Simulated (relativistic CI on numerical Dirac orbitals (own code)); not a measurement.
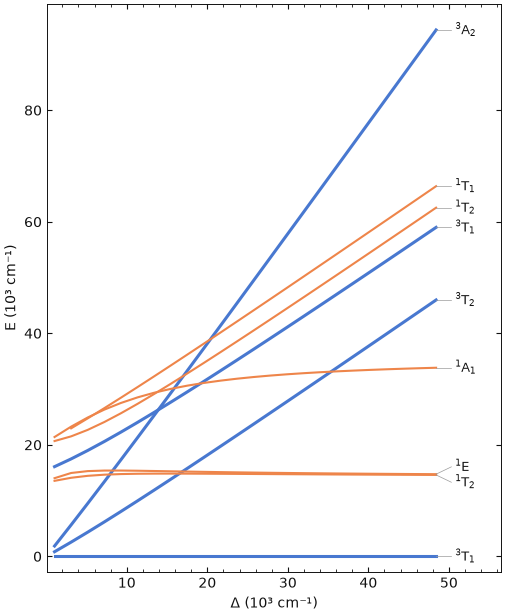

Term energies above the ground term against the cubic field splitting, with B = 1,030 cm⁻¹, C = 4,020 cm⁻¹. Parametric ligand-field model of a d shell (Racah B and C, crystal field, no spin-orbit coupling), computed by exact diagonalisation. Parity subscripts are left off.

> For which dⁿ configuration and site is this Tanabe–Sugano diagram drawn?

d² in an octahedral field (d⁸ in a tetrahedral field gives the same diagram). The ground term is ³T₁ over the whole range. At Δ = 31,930 cm⁻¹ the lowest spin-allowed transitions from ³T₁ go to ³T₂ at 29,700 cm⁻¹ (336 nm), ³T₁ at 43,000 cm⁻¹ (232 nm) and ³A₂ at 61,700 cm⁻¹ (162 nm).
